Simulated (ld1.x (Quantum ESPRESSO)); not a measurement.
Pseudopotential generation for Ru (part 1 of 2)

- system: ruthenium (Ru, Z = 44), core [Ar] 3d10, reference valence 4s2 4p6 4d7 5s1 5p0, valence charge 16.
- method: TM potential, PBEsol, scalar-relativistic, made with ld1.x (Quantum ESPRESSO) 7.5

Input:
```
 &input
   title='Ru', zed=44., rel=1, dft='PBESOL', iswitch=3,
   config='[Kr] 4d7 5s1 5p0',
   nld=3, rlderiv=1.95, eminld=-8.0, emaxld=5.0, deld=0.04
 /
 &inputp
   pseudotype=2, tm=.true., lloc=-1, rcloc=1.35,
   nlcc=.false.,
   file_pseudopw='Ru.UPF', file_wfcaegen='ae.wfc', file_wfcncgen='nc.wfc', file_beta='beta', file_chi='chi'
 /
3
4S  1  0   2.00   0.00  1.80  1.80  0.0
4P  2  1   6.00   0.00  1.55  1.55  0.0
4D  3  2   7.00   0.00  1.40  1.40  0.0
 &test
   configts(1)='4s2 4p6 4d7 5s1 5p0'
 /
```

Input of the test run:
```
 &input
   title='Ru', zed=44., rel=1, dft='PBESOL', iswitch=2,
   config='[Kr] 4d7 5s1 5p0'
 /
 &test
   file_pseudo='Ru.UPF', nconf=8,
   configts(1)='4s2 4p6 4d7 5s1 5p0',
   configts(2)='4s2 4p6 4d7 5s0 5p0',
   configts(3)='4s2 4p6 4d6 5s0 5p0',
   configts(4)='4s2 4p6 4d5 5s0 5p0',
   configts(5)='4s2 4p6 4d6 5s1 5p0',
   configts(6)='4s2 4p5 4d7 5s1 5p0',
   configts(7)='4s2 4p6 4d6 5s2 5p0',
   configts(8)='4s1 4p6 4d7 5s1 5p0'
 /
```

Launched with:
```bash
ld1.x < Ru.in > Ru.out
```

Output:
```
     Program LD1 v.7.5
     --------------------------- All-electron run ----------------------------

     Ru
     scalar relativistic calculation

     atomic number is 44.00
     dft =PBESOL   lsd =0 sic =0 latt =0  beta=0.20 tr2=1.0E-14
     Exchange-correlation= PBESOL
                           (   1   4  10   8   0   0   0)
     mesh =1233 r(mesh) = 101.06970 a.u. xmin = -7.00 dx = 0.01250
     1 Ry =  13.60569312 eV, c = 137.03599908

     n l     nl                  e(Ry)          e(Ha)          e(eV)
     1 0     1S 1( 2.00)     -1611.4219      -805.7110    -21924.5120
     2 0     2S 1( 2.00)      -231.7044      -115.8522     -3152.4986
     2 1     2P 1( 6.00)      -207.5575      -103.7788     -2823.9643
     3 0     3S 1( 2.00)       -40.7836       -20.3918      -554.8887
     3 1     3P 1( 6.00)       -32.8500       -16.4250      -446.9467
     4 0     4S 1( 2.00)        -5.6090        -2.8045       -76.3146
     4 1     4P 1( 6.00)        -3.4088        -1.7044       -46.3795
     3 2     3D 1(10.00)       -20.0745       -10.0373      -273.1280
     4 2     4D 1( 7.00)        -0.3834        -0.1917        -5.2165
     5 0     5S 1( 1.00)        -0.3137        -0.1569        -4.2681
     5 1     5P 1( 0.00)        -0.0636        -0.0318        -0.8649

     final scf error:  8.6E-15 reached in  31 iterations

     Etot =   -9056.870064 Ry,   -4528.435032 Ha, -123224.994752 eV

     Ekin =    9364.981604 Ry,    4682.490802 Ha,  127417.065804 eV
     Encl =  -21853.245723 Ry,  -10926.622861 Ha, -297328.555044 eV
     Eh   =    3693.446866 Ry,    1846.723433 Ha,   50251.904628 eV
     Exc  =    -262.052812 Ry,    -131.026406 Ha,   -3565.410140 eV

     normalization and overlap integrals

     s(1S/1S) =  1.000000  <r> =   0.0334  <r2> =    0.0015  r(max) =   0.0216
     s(2S/2S) =  1.000000  <r> =   0.1457  <r2> =    0.0250  r(max) =   0.1229
     s(2P/2P) =  1.000000  <r> =   0.1270  <r2> =    0.0197  r(max) =   0.0981
     s(3S/3S) =  1.000000  <r> =   0.4030  <r2> =    0.1859  r(max) =   0.3600
     s(3P/3P) =  1.000000  <r> =   0.4032  <r2> =    0.1891  r(max) =   0.3555
     s(4S/4S) =  1.000000  <r> =   1.0186  <r2> =    1.1768  r(max) =   0.9193
     s(4P/4P) =  1.000000  <r> =   1.1284  <r2> =    1.4621  r(max) =   0.9785
     s(3D/3D) =  1.000000  <r> =   0.3843  <r2> =    0.1768  r(max) =   0.3022
     s(4D/4D) =  1.000000  <r> =   1.7030  <r2> =    3.6423  r(max) =   1.2102
     s(5S/5S) =  1.000000  <r> =   3.3581  <r2> =   13.0619  r(max) =   2.7273
     s(5P/5P) =  1.000000  <r> =   5.2664  <r2> =   33.5220  r(max) =   3.8702

     ------------------------ End of All-electron run ------------------------

     --------------------- Generating NC pseudopotential ---------------------

      Generating local potential from pseudized AE potential:
      Matching radius rcloc =   1.3500

      Local pseudo, rcloc= 1.338 Estimated cut-off energy=    14.08 Ry

      Wfc   4S  rcut= 1.805  Using Troullier-Martins method

      Wfc   4P  rcut= 1.554  Using Troullier-Martins method

      Wfc   4D  rcut= 1.406  Using Troullier-Martins method

     ------------------- End of pseudopotential generation -------------------

     --------------------------- All-electron run ----------------------------

     Ru
     scalar relativistic calculation

     atomic number is 44.00
     dft =PBESOL   lsd =0 sic =0 latt =0  beta=0.20 tr2=1.0E-14
     Exchange-correlation= PBESOL
                           (   1   4  10   8   0   0   0)
     mesh =1233 r(mesh) = 101.06970 a.u. xmin = -7.00 dx = 0.01250
     1 Ry =  13.60569312 eV, c = 137.03599908

     n l     nl                  e(Ry)          e(Ha)          e(eV)
     1 0     1S 1( 2.00)     -1611.4219      -805.7110    -21924.5120
     2 0     2S 1( 2.00)      -231.7044      -115.8522     -3152.4986
     2 1     2P 1( 6.00)      -207.5575      -103.7788     -2823.9643
     3 0     3S 1( 2.00)       -40.7836       -20.3918      -554.8887
     3 1     3P 1( 6.00)       -32.8500       -16.4250      -446.9467
     4 0     4S 1( 2.00)        -5.6090        -2.8045       -76.3146
     4 1     4P 1( 6.00)        -3.4088        -1.7044       -46.3795
     3 2     3D 1(10.00)       -20.0745       -10.0373      -273.1280
     4 2     4D 1( 7.00)        -0.3834        -0.1917        -5.2165
     5 0     5S 1( 1.00)        -0.3137        -0.1569        -4.2681
     5 1     5P 1( 0.00)        -0.0636        -0.0318        -0.8649

     final scf error:  8.6E-15 reached in  31 iterations

     Etot =   -9056.870064 Ry,   -4528.435032 Ha, -123224.994752 eV

     Ekin =    9364.981604 Ry,    4682.490802 Ha,  127417.065804 eV
     Encl =  -21853.245723 Ry,  -10926.622861 Ha, -297328.555044 eV
     Eh   =    3693.446866 Ry,    1846.723433 Ha,   50251.904628 eV
     Exc  =    -262.052812 Ry,    -131.026406 Ha,   -3565.410140 eV

     normalization and overlap integrals

     s(1S/1S) =  1.000000  <r> =   0.0334  <r2> =    0.0015  r(max) =   0.0216
     s(2S/2S) =  1.000000  <r> =   0.1457  <r2> =    0.0250  r(max) =   0.1229
     s(2P/2P) =  1.000000  <r> =   0.1270  <r2> =    0.0197  r(max) =   0.0981
     s(3S/3S) =  1.000000  <r> =   0.4030  <r2> =    0.1859  r(max) =   0.3600
     s(3P/3P) =  1.000000  <r> =   0.4032  <r2> =    0.1891  r(max) =   0.3555
     s(4S/4S) =  1.000000  <r> =   1.0186  <r2> =    1.1768  r(max) =   0.9193
     s(4P/4P) =  1.000000  <r> =   1.1284  <r2> =    1.4621  r(max) =   0.9785
     s(3D/3D) =  1.000000  <r> =   0.3843  <r2> =    0.1768  r(max) =   0.3022
     s(4D/4D) =  1.000000  <r> =   1.7030  <r2> =    3.6423  r(max) =   1.2102
     s(5S/5S) =  1.000000  <r> =   3.3581  <r2> =   13.0619  r(max) =   2.7273
     s(5P/5P) =  1.000000  <r> =   5.2664  <r2> =   33.5220  r(max) =   3.8702

     ------------------------ End of All-electron run ------------------------

     Computing logarithmic derivative in   1.95831

       Warning: n=1, l=0 expected 0 nodes, found 1
       Setting wfc to zero for this iteration
       (This warning will only be printed once per wavefunction)

     Message from routine run_pseudo:
     Warning: convergence not achieved
     Computing logarithmic derivative in   1.95831
     Computing the partial wave expansion
     R is outside the sphere for l=    0 j= 0.00
     R is outside the sphere for l=    1 j= 0.00
     R is outside the sphere for l=    2 j= 0.00

     ---------------------- Testing the pseudopotential ----------------------

     Ru
     scalar relativistic calculation

     atomic number is 44.00   valence charge is 16.00
     dft =PBESOL   lsd =0 sic =0 latt =0  beta=0.20 tr2=1.0E-14
     mesh =1233 r(mesh) = 101.06970 xmin = -7.00 dx = 0.01250

     n l     nl             e AE (Ry)        e PS (Ry)    De AE-PS (Ry)
     1 0     4S   1( 2.00)       -5.60902       -5.61426        0.00524  !
     2 1     4P   1( 6.00)       -3.40883       -3.41352        0.00469
     3 2     4D   1( 7.00)       -0.38341       -0.38696        0.00356
     2 0     5S   1( 1.00)       -0.31370       -0.42786        0.11416  !
     3 1     5P   1( 0.00)       -0.06357       -0.06607        0.00250

     eps = 1.2E-13  iter =201

     Etot =   -9056.870064 Ry,   -4528.435032 Ha, -123224.994752 eV
     Etotps =  -192.646153 Ry,     -96.323076 Ha,   -2621.084432 eV

     Ekin =      65.615024 Ry,      32.807512 Ha,     892.737884 eV
     Encl =    -425.254840 Ry,    -212.627420 Ha,   -5785.886855 eV
     Ehrt =     163.894048 Ry,      81.947024 Ha,    2229.892127 eV
     Ecxc =     -19.739771 Ry,      -9.869886 Ha,    -268.573272 eV
     Epseu=      22.839386 Ry,      11.419693 Ha,     310.745684 eV

     ---------------------- End of pseudopotential test ----------------------
```

Output of the test run (extracts):
```
     ---------------------- Testing the pseudopotential ----------------------

     Ru
     scalar relativistic calculation

     atomic number is 44.00   valence charge is 16.00
     dft =PBESOL   lsd =0 sic =0 latt =0  beta=0.20 tr2=1.0E-14
     mesh =1233 r(mesh) = 101.06970 xmin = -7.00 dx = 0.01250

     n l     nl             e AE (Ry)        e PS (Ry)    De AE-PS (Ry)
     1 0     4S   1( 2.00)       -5.60902       -5.61426        0.00524  !
     2 1     4P   1( 6.00)       -3.40883       -3.41352        0.00469
     3 2     4D   1( 7.00)       -0.38341       -0.38696        0.00356
     2 0     5S   1( 1.00)       -0.31370       -0.42786        0.11416  !
     3 1     5P   1( 0.00)       -0.06357       -0.06607        0.00250

     eps = 2.6E-15  iter = 86

     Etot =   -9056.870064 Ry,   -4528.435032 Ha, -123224.994752 eV
     Etotps =  -192.646153 Ry,     -96.323076 Ha,   -2621.084432 eV

     Ekin =      65.615024 Ry,      32.807512 Ha,     892.737884 eV
     Encl =    -425.254840 Ry,    -212.627420 Ha,   -5785.886855 eV
     Ehrt =     163.894048 Ry,      81.947024 Ha,    2229.892127 eV
     Ecxc =     -19.739771 Ry,      -9.869886 Ha,    -268.573272 eV
     Epseu=      22.839386 Ry,      11.419693 Ha,     310.745684 eV

     ---------------------- End of pseudopotential test ----------------------

     ---------------------- Testing the pseudopotential ----------------------

     Ru
     scalar relativistic calculation

     atomic number is 44.00   valence charge is 16.00
     dft =PBESOL   lsd =0 sic =0 latt =0  beta=0.20 tr2=1.0E-14
     mesh =1233 r(mesh) = 101.06970 xmin = -7.00 dx = 0.01250

     n l     nl             e AE (Ry)        e PS (Ry)    De AE-PS (Ry)
     1 0     4S   1( 2.00)       -6.15206       -6.26020        0.10814  !
     2 1     4P   1( 6.00)       -3.95459       -4.05049        0.09591  !
     3 2     4D   1( 7.00)       -0.92212       -0.99595        0.07383  !
     2 0     5S   1( 0.00)       -0.76879       -0.96865        0.19986  !
     3 1     5P   1( 0.00)       -0.44196       -0.47683        0.03487  !

     eps = 8.2E-15  iter =106

     Etot =   -9056.333607 Ry,   -4528.166804 Ha, -123217.695881 eV
     Etotps =  -191.955040 Ry,     -95.977520 Ha,   -2611.681368 eV
     dEtot_ae =       0.536457 Ry
     dEtot_ps =       0.691112 Ry,   Delta E=      -0.154655 Ry

     Ekin =      65.953102 Ry,      32.976551 Ha,     897.337664 eV
     Encl =    -414.232553 Ry,    -207.116276 Ha,   -5635.920992 eV
     Ehrt =     154.132672 Ry,      77.066336 Ha,    2097.081833 eV
     Ecxc =     -19.375909 Ry,      -9.687954 Ha,    -263.622666 eV
     Epseu=      21.567647 Ry,      10.783824 Ha,     293.442793 eV

     ---------------------- End of pseudopotential test ----------------------

     ---------------------- Testing the pseudopotential ----------------------

     Ru
     scalar relativistic calculation

     atomic number is 44.00   valence charge is 16.00
     dft =PBESOL   lsd =0 sic =0 latt =0  beta=0.20 tr2=1.0E-14
     mesh =1233 r(mesh) = 101.06970 xmin = -7.00 dx = 0.01250

     n l     nl             e AE (Ry)        e PS (Ry)    De AE-PS (Ry)
     1 0     4S   1( 2.00)       -7.08712       -7.21525        0.12813  !
     2 1     4P   1( 6.00)       -4.87726       -4.99260        0.11534  !
     3 2     4D   1( 6.00)       -1.77344       -1.86649        0.09304  !
     2 0     5S   1( 0.00)       -1.39537       -1.69477        0.29939  !
     3 1     5P   1( 0.00)       -0.97839       -1.02911        0.05072  !

     eps = 5.2E-15  iter = 63

     Etot =   -9054.997085 Ry,   -4527.498543 Ha, -123199.511572 eV
     Etotps =  -190.534640 Ry,     -95.267320 Ha,   -2592.355835 eV
     dEtot_ae =       1.872979 Ry
     dEtot_ps =       2.111513 Ry,   Delta E=      -0.238534 Ry

     Ekin =      64.184023 Ry,      32.092012 Ha,     873.268125 eV
     Encl =    -398.599308 Ry,    -199.299654 Ha,   -5423.219860 eV
     Ehrt =     140.654702 Ry,      70.327351 Ha,    1913.704706 eV
     Ecxc =     -18.532907 Ry,      -9.266454 Ha,    -252.153051 eV
     Epseu=      21.758851 Ry,      10.879425 Ha,     296.044244 eV

     ---------------------- End of pseudopotential test ----------------------

     ---------------------- Testing the pseudopotential ----------------------

     Ru
     scalar relativistic calculation

     atomic number is 44.00   valence charge is 16.00
     dft =PBESOL   lsd =0 sic =0 latt =0  beta=0.20 tr2=1.0E-14
     mesh =1233 r(mesh) = 101.06970 xmin = -7.00 dx = 0.01250

     n l     nl             e AE (Ry)        e PS (Ry)    De AE-PS (Ry)
     1 0     4S   1( 2.00)       -8.15722       -8.30050        0.14328  !
     2 1     4P   1( 6.00)       -5.92860       -6.05796        0.12936  !
     3 2     4D   1( 5.00)       -2.74396       -2.85194        0.10798  !
     2 0     5S   1( 0.00)       -2.10337       -2.53757        0.43420  !
     3 1     5P   1( 0.00)       -1.60530       -1.67196        0.06666  !

     eps = 1.6E-12  iter =201

     Etot =   -9052.747344 Ry,   -4526.373672 Ha, -123168.902276 eV
     Etotps =  -188.183913 Ry,     -94.091956 Ha,   -2560.372565 eV
     dEtot_ae =       4.122721 Ry
     dEtot_ps =       4.462240 Ry,   Delta E=      -0.339519 Ry

     Ekin =      61.566689 Ry,      30.783344 Ha,     837.657471 eV
     Encl =    -380.629670 Ry,    -190.314835 Ha,   -5178.730483 eV
     Ehrt =     126.362800 Ry,      63.181400 Ha,    1719.253483 eV
     Ecxc =     -17.526395 Ry,      -8.763197 Ha,    -238.458749 eV
     Epseu=      22.042663 Ry,      11.021332 Ha,     299.905713 eV

     ---------------------- End of pseudopotential test ----------------------

     ---------------------- Testing the pseudopotential ----------------------

     Ru
     scalar relativistic calculation

     atomic number is 44.00   valence charge is 16.00
     dft =PBESOL   lsd =0 sic =0 latt =0  beta=0.20 tr2=1.0E-14
     mesh =1233 r(mesh) = 101.06970 xmin = -7.00 dx = 0.01250

     n l     nl             e AE (Ry)        e PS (Ry)    De AE-PS (Ry)
     1 0     4S   1( 2.00)       -6.43023       -6.42023       -0.01000  !
     2 1     4P   1( 6.00)       -4.22012       -4.21610       -0.00402
     3 2     4D   1( 6.00)       -1.13335       -1.13602        0.00267
     2 0     5S   1( 1.00)       -0.86789       -1.04558        0.17769  !
     3 1     5P   1( 0.00)       -0.51188       -0.51998        0.00811  !

     eps = 2.7E-15  iter = 51

     Etot =   -9056.125560 Ry,   -4528.062780 Ha, -123214.865249 eV
     Etotps =  -191.897423 Ry,     -95.948712 Ha,   -2610.897455 eV
     dEtot_ae =       0.744505 Ry
     dEtot_ps =       0.748729 Ry,   Delta E=      -0.004224 Ry

     Ekin =      64.351975 Ry,      32.175988 Ha,     875.553228 eV
     Encl =    -412.419076 Ry,    -206.209538 Ha,   -5611.247386 eV
     Ehrt =     151.768279 Ry,      75.884140 Ha,    2064.912632 eV
     Ecxc =     -19.033561 Ry,      -9.516780 Ha,    -258.964789 eV
     Epseu=      23.434959 Ry,      11.717479 Ha,     318.848860 eV

     ---------------------- End of pseudopotential test ----------------------

     ---------------------- Testing the pseudopotential ----------------------

     Ru
     scalar relativistic calculation

     atomic number is 44.00   valence charge is 16.00
     dft =PBESOL   lsd =0 sic =0 latt =0  beta=0.20 tr2=1.0E-14
     mesh =1233 r(mesh) = 101.06970 xmin = -7.00 dx = 0.01250

     n l     nl             e AE (Ry)        e PS (Ry)    De AE-PS (Ry)
     1 0     4S   1( 2.00)       -6.54753       -6.53253       -0.01501  !
     2 1     4P   1( 5.00)       -4.32449       -4.31001       -0.01449  !
     3 2     4D   1( 7.00)       -1.20050       -1.19421       -0.00629  !
     2 0     5S   1( 1.00)       -0.87998       -1.08025        0.20026  !
     3 1     5P   1( 0.00)       -0.51688       -0.52339        0.00651  !

     eps = 3.8E-15  iter = 26

     Etot =   -9053.021886 Ry,   -4526.510943 Ha, -123172.637621 eV
     Etotps =  -188.799248 Ry,     -94.399624 Ha,   -2568.744634 eV
     dEtot_ae =       3.848178 Ry
     dEtot_ps =       3.846904 Ry,   Delta E=       0.001274 Ry

     Ekin =      66.771028 Ry,      33.385514 Ha,     908.466123 eV
     Encl =    -409.789420 Ry,    -204.894710 Ha,   -5575.469097 eV
     Ehrt =     150.564354 Ry,      75.282177 Ha,    2048.532400 eV
     Ecxc =     -18.870047 Ry,      -9.435023 Ha,    -256.740062 eV
     Epseu=      22.524836 Ry,      11.262418 Ha,     306.466003 eV

     ---------------------- End of pseudopotential test ----------------------

     ---------------------- Testing the pseudopotential ----------------------

     Ru
     scalar relativistic calculation

     atomic number is 44.00   valence charge is 16.00
     dft =PBESOL   lsd =0 sic =0 latt =0  beta=0.20 tr2=1.0E-14
     mesh =1233 r(mesh) = 101.06970 xmin = -7.00 dx = 0.01250

     n l     nl             e AE (Ry)        e PS (Ry)    De AE-PS (Ry)
     1 0     4S   1( 2.00)       -5.85305       -5.75844       -0.09461  !
     2 1     4P   1( 6.00)       -3.64181       -3.56352       -0.07829  !
     3 2     4D   1( 6.00)       -0.56417       -0.50891       -0.05526  !
     2 0     5S   1( 2.00)       -0.38422       -0.48439        0.10017  !
     3 1     5P   1( 0.00)       -0.09814       -0.08666       -0.01147  !

     eps = 9.9E-15  iter = 87

     Etot =   -9056.746930 Ry,   -4528.373465 Ha, -123223.319419 eV
     Etotps =  -192.655250 Ry,     -96.327625 Ha,   -2621.208210 eV
     dEtot_ae =       0.123135 Ry
     dEtot_ps =      -0.009097 Ry,   Delta E=       0.132232 Ry

     Ekin =      64.165335 Ry,      32.082667 Ha,     873.013854 eV
     Encl =    -423.523327 Ry,    -211.761664 Ha,   -5762.328423 eV
     Ehrt =     161.745750 Ry,      80.872875 Ha,    2200.663045 eV
     Ecxc =     -19.463227 Ry,      -9.731614 Ha,    -264.810696 eV
     Epseu=      24.420219 Ry,      12.210110 Ha,     332.254011 eV

     ---------------------- End of pseudopotential test ----------------------

     ---------------------- Testing the pseudopotential ----------------------

     Ru
     scalar relativistic calculation

     atomic number is 44.00   valence charge is 16.00
     dft =PBESOL   lsd =0 sic =0 latt =0  beta=0.20 tr2=1.0E-14
     mesh =1233 r(mesh) = 101.06970 xmin = -7.00 dx = 0.01250

     n l     nl             e AE (Ry)        e PS (Ry)    De AE-PS (Ry)
     1 0     4S   1( 1.00)       -6.57792       -6.57459       -0.00333
     2 1     4P   1( 6.00)       -4.34975       -4.33326       -0.01649  !
     3 2     4D   1( 7.00)       -1.21334       -1.19912       -0.01422  !
     2 0     5S   1( 1.00)       -0.87911       -1.09650        0.21739  !
     3 1     5P   1( 0.00)       -0.51593       -0.52032        0.00439

     eps = 4.1E-15  iter = 70

     Etot =   -9050.796285 Ry,   -4525.398142 Ha, -123142.356767 eV
     Etotps =  -186.567370 Ry,     -93.283685 Ha,   -2538.378384 eV
     dEtot_ae =       6.073780 Ry
     dEtot_ps =       6.078782 Ry,   Delta E=      -0.005003 Ry

     Ekin =      69.978108 Ry,      34.989054 Ha,     952.100656 eV
     Encl =    -408.119882 Ry,    -204.059941 Ha,   -5552.753866 eV
     Ehrt =     150.321807 Ry,      75.160904 Ha,    2045.232377 eV
     Ecxc =     -18.871390 Ry,      -9.435695 Ha,    -256.758336 eV
     Epseu=      20.123986 Ry,      10.061993 Ha,     273.800785 eV

     ---------------------- End of pseudopotential test ----------------------
```

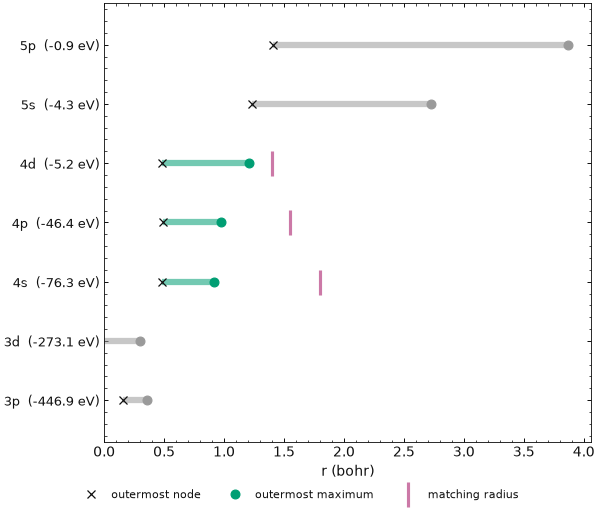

Fig. 1: Outer shells of the all-electron reference atom: each bar runs from the outermost node (or the nucleus) to the outermost maximum of u(r); the tick is the radius chosen for the pseudo-wave. Shells without a tick have no pseudo-wave of their own. Levels, nodes and maxima are from ld1.x, scalar-relativistic.

- Radii against the shells: 4s: 1.80 bohr, outside the maximum; 4p: 1.55 bohr, outside the maximum; 4d: 1.40 bohr, outside the maximum.

(Continued in part 2.) Outcome of the run: generated; the pseudo-atom misses its reference levels by up to 1.55 eV (5s, which has no pseudo-wave of its own); ld1.x warns of wrong node counts.

Run time: the calculation behind this took 3 s of wall time on one thread (processor not recorded).
